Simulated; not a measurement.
**How Re(0001) screens a field**

Wanted: the response of a Re(0001) slab to a perpendicular field.

Calculated with an electronic-structure code; plane-wave DFT, PBE, built-in PAW.

## Step 1: Starting point

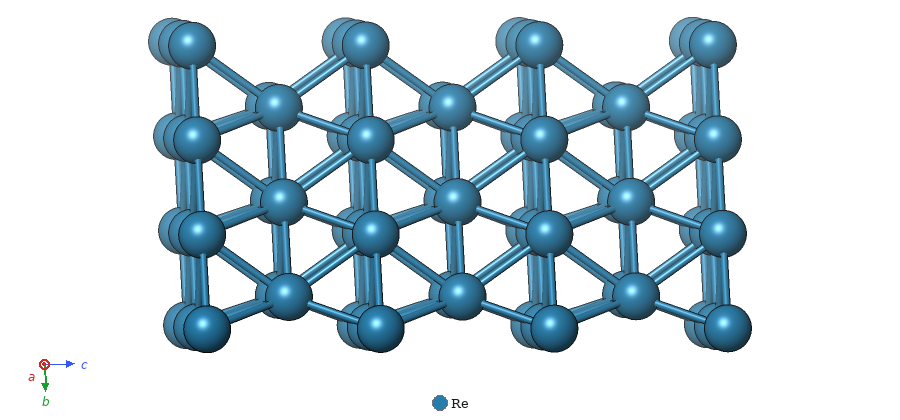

Start, viewed from the side, with the c axis across the page; rhenium blue. 2×3×1 cells are drawn. Some periodic images of atoms are drawn too.

The cell holds 7 atoms: 7 Re. Cell: a = 2.760 Å, b = 2.760 Å, c = 31.372 Å, α = 90.0°, β = 90.0°, γ = 60.0°. Vacuum lies along c.

## Step 2: Single point, field 0

A sawtooth potential applies the field, turning back in the middle of the vacuum. With the dipole correction the typed value is the field outside the slab. The induced dipole is small, so the SCF threshold is tight.

input.yaml

```yaml
crystal:
  lattice:
    - [2.76, 0.0, 0.0]
    - [1.38, 2.3902301144, 0.0]
    - [0.0, 0.0, 31.3722]
  atoms:
    - { symbol: Re, position: [0.0, 0.0, 0.2868781915] }
    - { symbol: Re, position: [0.6666666667, 0.6666666667, 0.3579187943] }
    - { symbol: Re, position: [0.0, 0.0, 0.4289593972] }
    - { symbol: Re, position: [0.6666666667, 0.6666666667, 0.5] }
    - { symbol: Re, position: [0.0, 0.0, 0.5710406028] }
    - { symbol: Re, position: [0.6666666667, 0.6666666667, 0.6420812057] }
    - { symbol: Re, position: [0.0, 0.0, 0.7131218085] }
kpoints:
  mp_grid: { grid: [24, 24, 1] }
hamiltonian:
  xc: pbe
scf:
  occupations: { method: fermi_dirac, width: 0.1 }
  convergence: { dr2_threshold: 1.0e-10 }
efield:
  axis: 3
  dipole_correction: true
  ramp_position: 0.97
  ramp_width: 0.06
  amplitude: 0
output:
  forces: true
  write_potential: true
  write_density: true
  volumetric_format: npy
```

Started as:

```bash
> dft run input.yaml --threads 4 --pin off --max-ram 6144MiB --backend cpu --events-out ev --progress --plain --runs-dir out
```

Numbers of over 12 decimals in the logs are rounded to 6 here.

The program printed:

```text
Engine: dft, x86_64-unknown-linux-gnu
Pseudopotentials: kind: paw
Pseudopotential: Re, paw, valence charge 15, recommended cutoff 420 eV (normal), Re.paw
Functional definition: PBE
  parameter kappa = 0.804
  parameter beta = 0.066725
  exchange = pbe_x(kappa = kappa, mu = beta*pi^2/3)
  correlation = pbe_c(beta = beta)
Crystal: 7 atoms, lattice volume = 206.964 Å³
Basis set: ecut = 420 eV, 4047 PW (Γ), exchange–correlation on 40×40×432 points (8 copies of the dense FFT grid, shifted against one another)
Bands: 63, of which v1, the nominal top of the filled ones, is band 53 counted from 1 (52 counted from 0)
Symmetry: 6 space group operations
k-points: 61 of 576 (time reversal used)
Non-local potential: Re, projectors of the file, l = 0: 3, l = 1: 2, l = 2: 2, l = 3: 1
PAW form: soft (Blöchl's): semilocal exchange-correlation on the pseudo side does not see the compensation charge
PAW one-centre angular grid: Re, 590 points (default); XC on 64 Gauss nodes
Initial density: superposition of atomic densities (neutral atoms: chi_scale 0, normalization atom), corrected by the library's trained network
Initial wavefunctions: pseudopotential atomic-orbital guess
Functional: x = pbe(κ = 0.804, μ = 0.219515), c = pbe(β = 0.066725)
SCF iter   1: F=—  HF=-76074.333299 eV  |F-HF|=—  |Δ(HF+E_count)|=         —  Δρ=8.78e-3  dr2=1.99e0  ethr=1.77e-3  p=0.000 e·Å  D=3.07e-13 V/Å  ΔV_dip=-0.00 eV  dr2_dipole=5.18e-9  V_vac-E_F(+/−)=4.99/4.99 eV  ⟨swp⟩=8.0  Hψ=18049  notcnv=0
efield: sawtooth ramp at fractional position 0.9700 (set: `efield.ramp_position`, or a place that a band, a saddle search or an elastic batch's reference lends), width 0.0600; the density the first Hamiltonian is built on has a dipole p = 0.000 e·Å; the dipole correction subtracts the counter field D = 3.07e-13 V/Å, which shifts the + side's vacuum level by -0.00 eV against the − side's; the planar-averaged density in the ramp window peaks in size at 1.1e-5 e/Å³
preconditioner: auto → LDOS  [metal: Δε(μ)=0.016 eV  Ē_g=5.161 eV  σ=0.100 eV  W_gap=0.04  n_scr=24 (ndim 8)  ℏωp=18.1 eV  f_vac=0.458  D(μ)=5.96/eV (n_scr^D=22)  β→1.0]
SCF iter   2: F=—  HF=-76074.303558 eV  |F-HF|=—  |Δ(HF+E_count)|=   2.97e-2  Δρ=2.94e-3  dr2=1.08e-1  ethr=1.77e-3  p=0.000 e·Å  D=5.93e-6 V/Å  ΔV_dip=-0.00 eV  dr2_dipole=7.82e-10  V_vac-E_F(+/−)=4.98/4.98 eV  ⟨swp⟩=2.0  Hψ=4681  notcnv=0  defer=8
SCF iter   3: F=—  HF=-76074.298156 eV  |F-HF|=—  |Δ(HF+E_count)|=   5.40e-3  Δρ=1.01e-3  dr2=8.15e-3  ethr=1.03e-4  p=0.000 e·Å  D=1.78e-6 V/Å  ΔV_dip=-0.00 eV  dr2_dipole=2.64e-9  V_vac-E_F(+/−)=5.04/5.04 eV  ⟨swp⟩=2.0  Hψ=5776  notcnv=0  defer=40
SCF iter   4: F=—  HF=-76074.296883 eV  |F-HF|=—  |Δ(HF+E_count)|=   1.27e-3  Δρ=2.74e-4  dr2=2.54e-4  ethr=7.76e-6  p=0.000 e·Å  D=3.01e-7 V/Å  ΔV_dip=-0.00 eV  dr2_dipole=4.03e-11  V_vac-E_F(+/−)=5.02/5.02 eV  ⟨swp⟩=2.7  Hψ=6201  notcnv=0  defer=40
SCF iter   5: F=—  HF=-76074.296879 eV  |F-HF|=—  |Δ(HF+E_count)|=   4.23e-6  Δρ=8.42e-5  dr2=2.30e-5  ethr=2.42e-7  p=-0.000 e·Å  D=-2.21e-7 V/Å  ΔV_dip=0.00 eV  dr2_dipole=2.31e-11  V_vac-E_F(+/−)=5.03/5.03 eV  ⟨swp⟩=2.9  Hψ=6887  notcnv=0  defer=40
SCF iter   6: F=—  HF=-76074.296900 eV  |F-HF|=—  |Δ(HF+E_count)|=   2.18e-5  Δρ=2.54e-5  dr2=5.74e-6  ethr=2.19e-8  p=-0.000 e·Å  D=-4.07e-8 V/Å  ΔV_dip=0.00 eV  dr2_dipole=1.72e-13  V_vac-E_F(+/−)=5.03/5.03 eV  ⟨swp⟩=2.6  Hψ=6410  notcnv=0  defer=40
SCF iter   7: F=—  HF=-76074.297313 eV  |F-HF|=—  |Δ(HF+E_count)|=   4.13e-4  Δρ=7.69e-6  dr2=2.50e-7  ethr=5.46e-9  p=-0.000 e·Å  D=-4.10e-8 V/Å  ΔV_dip=0.00 eV  dr2_dipole=7.56e-13  V_vac-E_F(+/−)=5.03/5.03 eV  ⟨swp⟩=2.1  Hψ=5221  notcnv=0  defer=2
SCF iter   8: F=—  HF=-76074.297313 eV  |F-HF|=—  |Δ(HF+E_count)|=   1.25e-7  Δρ=2.75e-6  dr2=4.36e-8  ethr=2.38e-10  p=0.000 e·Å  D=1.29e-8 V/Å  ΔV_dip=-0.00 eV  dr2_dipole=4.41e-13  V_vac-E_F(+/−)=5.03/5.03 eV  ⟨swp⟩=3.6  Hψ=8519  notcnv=0  defer=2
SCF iter   9: F=—  HF=-76074.297313 eV  |F-HF|=—  |Δ(HF+E_count)|=   4.18e-9  Δρ=7.01e-7  dr2=7.58e-10  ethr=4.15e-11  p=-0.000 e·Å  D=-7.93e-9 V/Å  ΔV_dip=0.00 eV  dr2_dipole=1.20e-12  V_vac-E_F(+/−)=5.03/5.03 eV  ⟨swp⟩=2.2  Hψ=5889  notcnv=0  defer=2
SCF iter  10: F=—  HF=-76074.297313 eV  |F-HF|=—  |Δ(HF+E_count)|=   6.69e-9  Δρ=1.52e-7  dr2=1.16e-10  ethr=1.00e-12  p=0.000 e·Å  D=1.33e-8 V/Å  ΔV_dip=-0.00 eV  dr2_dipole=9.45e-13  V_vac-E_F(+/−)=5.03/5.03 eV  ⟨swp⟩=13.9  Hψ=26912  notcnv=0
SCF iter  11: F=-76074.297313 eV  HF=-76074.297313 eV  |F-HF|=1.31e-10  |Δ(HF+E_count)|=  5.82e-11  Δρ=4.27e-8  dr2=8.13e-12  ethr=1.00e-12  p=-0.000 e·Å  D=-8.03e-9 V/Å  ΔV_dip=0.00 eV  dr2_dipole=9.95e-14  V_vac-E_F(+/−)=5.03/5.03 eV  ⟨swp⟩=7.2  Hψ=19797  notcnv=0
SCF 1 converged in 11 iterations: F = -76074.297313 eV  dr2 = 8.13e-12
  greatest PAW one-centre occupation: 1.000 electrons in one spin orbital (limit 2), on the Re atom at site 2 (counted from 0), in its partial waves of l = 0
WARN: The output density's exchange-correlation potential varies sharply where the density is thin. Do not read a vacuum level from v_tot or v_xc, or from such a field of the output density. On a cell that repeats whose density bears no net charge and no dipole along the vacuum's axis use v_es (v_loc + v_h of the components); under efield.dipole_correction with no amplitude use v_es + v_field, which holds any externa [...]
SCF converged after 11 iterations
Free energy (F): -76074.297313 eV
Harris-Foulkes:  -76074.297313 eV  (|F-HF|=1.31e-10)
Internal energy: -76074.097105 eV  (E = F + TS)
E sigma→0 (E₀):  -76074.197209 eV
Entropy (-TS):   -0.200209 eV (-28.601 meV/atom)
Fermi energy:    9.510287 eV
Dipole field:    D = -0.000000 V/Å  (p = -0.000000 e·Å, saw-weighted, corrected)
Work function:   Φ+ = 5.0264 eV   Φ− = 5.0264 eV
Levels:          The Fermi level and band energies are counted from a zero that moves with the ramp; work functions are not
--- Per-component energies (eV) ---
  E_band       = -2019.782222
  E_kinetic    = 3779.551681
  E_local      = -207622.276474  (includes V_loc(G=0)·N_el)
  E_nonlocal   = 342.186072
  E_hartree    = 102304.074100
  E_xc         = -2823.625865
  E_vxc        = -2122.978157  (∫ρ·V_xc dr)
  E_paw        = -60613.193487  (= ΣΔE_a)
  E_vpaw       = -1004.413108  (= ΣTr[D̂ρ^β])
  E_aug_tail   = -0.000531  (compensation charges beyond the density's cutoff)
  E_efield     = 0.000000  (sawtooth field / dipole correction)
  E_vefield    = 0.000000  (∫n·V_field dr)
  E_ewald      = 88559.187399
  E_smearing   = -0.200209  (= −TS)
  E_closure    = -0.000000  (closes the sum)
  Σ components = -76074.297313   (vs F -76074.297313, Δ=0.00e0)
--- Forces (eV/Å), atoms counted from 1 ---
  atom   1  Re     0.00000000    -0.00000000     0.82943650
  atom   2  Re    -0.00000000     0.00000000    -1.24206487
  atom   3  Re    -0.00000000    -0.00000000     0.19765448
  atom   4  Re     0.00000000     0.00000000     0.00000145
  atom   5  Re    -0.00000000    -0.00000000    -0.19765750
  atom   6  Re     0.00000000     0.00000000     1.24206794
  atom   7  Re    -0.00000000    -0.00000000    -0.82943819
  max |Σ_I F_I| component: 1.98e-7 eV/Å
--- Band table (eV; the first three rows and the last of 61) ---
  k-point 0: bands = [... 49 lower, 8.2749, 8.4941, 8.4941, 8.6018, 8.6760, 8.6760, 9.5667, 9.9239, ... 6 higher]
  k-point 1: bands = [... 49 lower, 8.2949, 8.3303, 8.5492, 8.6019, 8.7363, 8.7393, 9.4810, 9.7468, ... 6 higher]
  k-point 2: bands = [... 49 lower, 8.3036, 8.4578, 8.4936, 8.7077, 8.7953, 8.9150, 9.2432, 9.2672, ... 6 higher]
  k-point 60: bands = [... 49 lower, 7.9059, 9.3318, 9.4039, 9.5127, 10.2011, 11.3005, 11.5723, 11.5875, ... 6 higher]
```

Elapsed: 19 s, on 4 threads of Intel Xeon Platinum 8488C (Sapphire Rapids), shared host; peak memory 0.91 GiB; 74 s of CPU time.

Reading the cycles: dr2 is the Hartree energy of the density residual (eV), the measure of convergence; HF is the Harris–Foulkes estimate of the energy, which meets the free energy F at convergence.

Numbers from this step:

| Item | Value |
| --- | --- |
| energy at zero smearing | -76074.1972 eV |
| work function, upper face | 5.026 eV |
| dipole along the normal | -4.86e-7 e·Å |

Running mean over 2.2287 Å of the planar mean; the ramp of the sawtooth is left out. Table of electron's electrostatic potential energy less the Fermi level by z:

```
z (Å)  electron's electrostatic potential energy less the Fermi level (eV)
    4                                                                 5.03
    6                                                                 4.90
    8                                                                -6.21
   10                                                                -13.4
   12                                                                -13.5
   14                                                                -13.4
   16                                                                -13.4
   18                                                                -13.5
   20                                                                -13.5
   22                                                                -13.3
   24                                                                 1.20
   26                                                                 5.00
   28                                                                 5.03
```

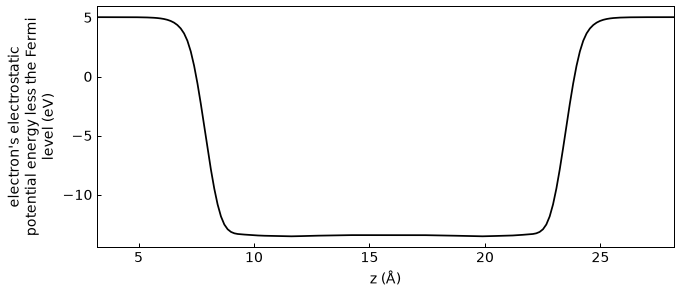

Electron's electrostatic potential energy less the Fermi level, plotted against z.

Force by atom:

```
atom  x (eV/Å)  y (eV/Å)  z (eV/Å)  size
 Re1      0.00      0.00      0.83  0.83
 Re2      0.00      0.00     -1.24  1.24
 Re3      0.00      0.00      0.20  0.20
 Re4      0.00      0.00      0.00  0.00
 Re5      0.00      0.00     -0.20  0.20
 Re6      0.00      0.00      1.24  1.24
 Re7      0.00      0.00     -0.83  0.83
```

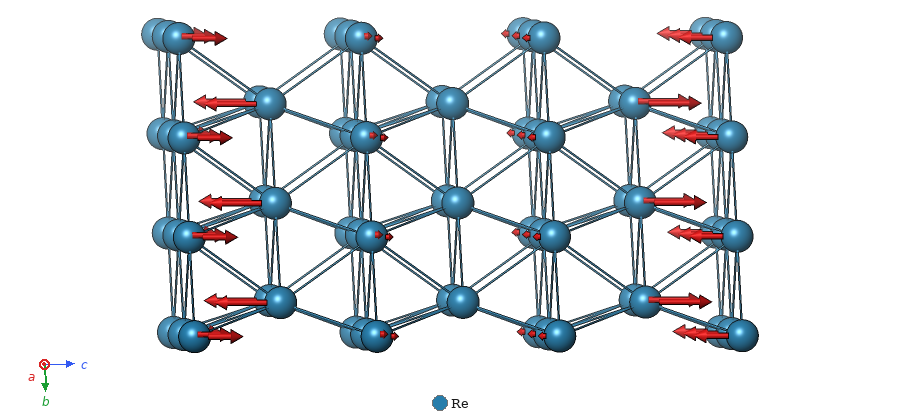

Force as arrows, the longest 1.24 eV/Å. 2×3×1 cells are drawn. Some periodic images of atoms are drawn too.

The work function of the upper face is 5.03 eV.

## Step 3: Atoms held, field 0.05 V/Å

Changes to input.yaml since step 2:

```diff
@@ -25,3 +25,3 @@
   ramp_width: 0.06
-  amplitude: 0
+  amplitude: 0.05
 output:
```

The program printed:

```text
[...]
Crystal: 7 atoms, lattice volume = 206.964 Å³
Basis set: ecut = 420 eV, 4047 PW (Γ), exchange–correlation on 40×40×432 points (8 copies of the dense FFT grid, shifted against one another)
Bands: 63, of which v1, the nominal top of the filled ones, is band 53 counted from 1 (52 counted from 0)
Symmetry: 6 space group operations
k-points: 61 of 576 (time reversal used)
[...]
k-point 0: bands = [... 49 lower, 8.2748, 8.4940, 8.4940, 8.6017, 8.6759, 8.6759, 9.5665, 9.9238, ... 6 higher]
  k-point 1: bands = [... 49 lower, 8.2949, 8.3302, 8.5491, 8.6018, 8.7361, 8.7392, 9.4808, 9.7468, ... 6 higher]
  k-point 2: bands = [... 49 lower, 8.3035, 8.4577, 8.4935, 8.7076, 8.7952, 8.9148, 9.2422, 9.2680, ... 6 higher]
  k-point 60: bands = [... 49 lower, 7.9062, 9.3317, 9.4037, 9.5126, 10.2010, 11.3004, 11.5721, 11.5875, ... 6 higher]
[key lines of the parts left out:]
SCF converged after 13 iterations
Free energy (F): -76074.298094 eV
Fermi energy:    9.510179 eV
Dipole field:    D = 0.027287 V/Å  (p = 0.031210 e·Å, saw-weighted, corrected)
```

It took 26 s on 4 threads; peak memory 0.9 GiB; 1.7 min of CPU time.

The dipole is 0.0312 e·Å.

## Step 4: Atoms held, field -0.05 V/Å

Changes to input.yaml since step 3:

```diff
@@ -25,3 +25,3 @@
   ramp_width: 0.06
-  amplitude: 0.05
+  amplitude: -0.05
 output:
```

The program printed:

```text
[...]
Crystal: 7 atoms, lattice volume = 206.964 Å³
Basis set: ecut = 420 eV, 4047 PW (Γ), exchange–correlation on 40×40×432 points (8 copies of the dense FFT grid, shifted against one another)
Bands: 63, of which v1, the nominal top of the filled ones, is band 53 counted from 1 (52 counted from 0)
Symmetry: 6 space group operations
k-points: 61 of 576 (time reversal used)
[...]
k-point 0: bands = [... 49 lower, 8.2748, 8.4940, 8.4940, 8.6017, 8.6759, 8.6759, 9.5665, 9.9238, ... 6 higher]
  k-point 1: bands = [... 49 lower, 8.2949, 8.3302, 8.5491, 8.6018, 8.7361, 8.7392, 9.4808, 9.7468, ... 6 higher]
  k-point 2: bands = [... 49 lower, 8.3035, 8.4577, 8.4935, 8.7076, 8.7952, 8.9148, 9.2422, 9.2680, ... 6 higher]
  k-point 60: bands = [... 49 lower, 7.9062, 9.3317, 9.4037, 9.5126, 10.2010, 11.3004, 11.5721, 11.5875, ... 6 higher]
[key lines of the parts left out:]
SCF converged after 13 iterations
Free energy (F): -76074.298094 eV
Fermi energy:    9.510179 eV
Dipole field:    D = -0.027288 V/Å  (p = -0.031210 e·Å, saw-weighted, corrected)
```

Elapsed: 21 s, on 4 threads; peak memory 0.92 GiB; 80 s of CPU time.

The dipole is -0.0312 e·Å.

## Step 5: Atoms held, field 0.1 V/Å

Changes to input.yaml since step 4:

```diff
@@ -25,3 +25,3 @@
   ramp_width: 0.06
-  amplitude: -0.05
+  amplitude: 0.1
 output:
```

The program printed:

```text
[...]
Crystal: 7 atoms, lattice volume = 206.964 Å³
Basis set: ecut = 420 eV, 4047 PW (Γ), exchange–correlation on 40×40×432 points (8 copies of the dense FFT grid, shifted against one another)
Bands: 63, of which v1, the nominal top of the filled ones, is band 53 counted from 1 (52 counted from 0)
Symmetry: 6 space group operations
k-points: 61 of 576 (time reversal used)
[...]
k-point 0: bands = [... 49 lower, 8.2745, 8.4936, 8.4936, 8.6013, 8.6756, 8.6756, 9.5659, 9.9235, ... 6 higher]
  k-point 1: bands = [... 49 lower, 8.2947, 8.3299, 8.5487, 8.6015, 8.7358, 8.7388, 9.4802, 9.7467, ... 6 higher]
  k-point 2: bands = [... 49 lower, 8.3031, 8.4574, 8.4932, 8.7073, 8.7948, 8.9145, 9.2396, 9.2699, ... 6 higher]
  k-point 60: bands = [... 49 lower, 7.9065, 9.3313, 9.4034, 9.5122, 10.2007, 11.3001, 11.5714, 11.5875, ... 6 higher]
[key lines of the parts left out:]
SCF converged after 13 iterations
Free energy (F): -76074.300434 eV
Fermi energy:    9.509855 eV
Dipole field:    D = 0.054576 V/Å  (p = 0.062421 e·Å, saw-weighted, corrected)
```

Wall time 22 s (4 threads); peak memory 0.89 GiB.

The dipole is 0.0624 e·Å.

## Step 6: Single point, field -0.1 V/Å

Changes to input.yaml since step 5:

```diff
@@ -25,3 +25,3 @@
   ramp_width: 0.06
-  amplitude: 0.1
+  amplitude: -0.1
 output:
```

The program printed:

```text
[...]
Crystal: 7 atoms, lattice volume = 206.964 Å³
Basis set: ecut = 420 eV, 4047 PW (Γ), exchange–correlation on 40×40×432 points (8 copies of the dense FFT grid, shifted against one another)
Bands: 63, of which v1, the nominal top of the filled ones, is band 53 counted from 1 (52 counted from 0)
Symmetry: 6 space group operations
k-points: 61 of 576 (time reversal used)
[...]
k-point 0: bands = [... 49 lower, 8.2745, 8.4936, 8.4936, 8.6013, 8.6756, 8.6756, 9.5659, 9.9235, ... 6 higher]
  k-point 1: bands = [... 49 lower, 8.2947, 8.3299, 8.5487, 8.6014, 8.7358, 8.7388, 9.4802, 9.7467, ... 6 higher]
  k-point 2: bands = [... 49 lower, 8.3031, 8.4574, 8.4932, 8.7073, 8.7948, 8.9145, 9.2396, 9.2699, ... 6 higher]
  k-point 60: bands = [... 49 lower, 7.9065, 9.3313, 9.4034, 9.5122, 10.2007, 11.3001, 11.5714, 11.5875, ... 6 higher]
[key lines of the parts left out:]
SCF converged after 13 iterations
Free energy (F): -76074.300434 eV
Fermi energy:    9.509854 eV
Dipole field:    D = -0.054576 V/Å  (p = -0.062421 e·Å, saw-weighted, corrected)
```

The job ended after 33 s (4 threads; peak memory 0.89 GiB).

The dipole is -0.0624 e·Å.

## Step 7: Atoms held, field 0.2 V/Å

Changes to input.yaml since step 6:

```diff
@@ -25,3 +25,3 @@
   ramp_width: 0.06
-  amplitude: -0.1
+  amplitude: 0.2
 output:
```

The program printed:

```text
[...]
Crystal: 7 atoms, lattice volume = 206.964 Å³
Basis set: ecut = 420 eV, 4047 PW (Γ), exchange–correlation on 40×40×432 points (8 copies of the dense FFT grid, shifted against one another)
Bands: 63, of which v1, the nominal top of the filled ones, is band 53 counted from 1 (52 counted from 0)
Symmetry: 6 space group operations
k-points: 61 of 576 (time reversal used)
[...]
k-point 0: bands = [... 49 lower, 8.2732, 8.4923, 8.4923, 8.5996, 8.6743, 8.6743, 9.5637, 9.9222, ... 6 higher]
  k-point 1: bands = [... 49 lower, 8.2941, 8.3286, 8.5474, 8.6001, 8.7345, 8.7372, 9.4778, 9.7463, ... 6 higher]
  k-point 2: bands = [... 49 lower, 8.3017, 8.4561, 8.4918, 8.7060, 8.7933, 8.9132, 9.2314, 9.2756, ... 6 higher]
  k-point 60: bands = [... 49 lower, 7.9065, 9.3300, 9.4021, 9.5109, 10.1994, 11.2988, 11.5690, 11.5875, ... 6 higher]
[key lines of the parts left out:]
SCF converged after 13 iterations
Free energy (F): -76074.309798 eV
Fermi energy:    9.508553 eV
Dipole field:    D = 0.109163 V/Å  (p = 0.124855 e·Å, saw-weighted, corrected)
```

Wall time 33 s (4 threads); peak memory 0.89 GiB.

The dipole is 0.125 e·Å.

## Step 8: Atoms held, field -0.2 V/Å

Changes to input.yaml since step 7:

```diff
@@ -25,3 +25,3 @@
   ramp_width: 0.06
-  amplitude: 0.2
+  amplitude: -0.2
 output:
```

The program printed:

```text
[...]
Crystal: 7 atoms, lattice volume = 206.964 Å³
Basis set: ecut = 420 eV, 4047 PW (Γ), exchange–correlation on 40×40×432 points (8 copies of the dense FFT grid, shifted against one another)
Bands: 63, of which v1, the nominal top of the filled ones, is band 53 counted from 1 (52 counted from 0)
Symmetry: 6 space group operations
k-points: 61 of 576 (time reversal used)
[...]
k-point 0: bands = [... 49 lower, 8.2732, 8.4923, 8.4923, 8.5996, 8.6743, 8.6743, 9.5637, 9.9222, ... 6 higher]
  k-point 1: bands = [... 49 lower, 8.2941, 8.3286, 8.5474, 8.6001, 8.7345, 8.7372, 9.4778, 9.7463, ... 6 higher]
  k-point 2: bands = [... 49 lower, 8.3017, 8.4561, 8.4918, 8.7060, 8.7933, 8.9132, 9.2314, 9.2756, ... 6 higher]
  k-point 60: bands = [... 49 lower, 7.9065, 9.3300, 9.4021, 9.5109, 10.1994, 11.2988, 11.5690, 11.5875, ... 6 higher]
[key lines of the parts left out:]
SCF converged after 13 iterations
Free energy (F): -76074.309798 eV
Fermi energy:    9.508553 eV
Dipole field:    D = -0.109162 V/Å  (p = -0.124855 e·Å, saw-weighted, corrected)
```

It took 26 s on 4 threads; peak memory 0.9 GiB.

The dipole is -0.125 e·Å.

(Part 1 of 2 ends here.)

[Logs are printed without paths, hosts, clocks, repeated set-up lines and the standing remarks that a program may print on its own settings, such as how far it seeks lower states.]

[Hosts, paths, dates, database ids (printed as entryN), source tags and the programs' standing remarks are cut or masked in the printed files.]

[Maps of the electrostatic potential energy from the program leave out the sawtooth potential of an applied field or a dipole correction, so their vacuum need not be flat; planar profiles and work functions include it.]
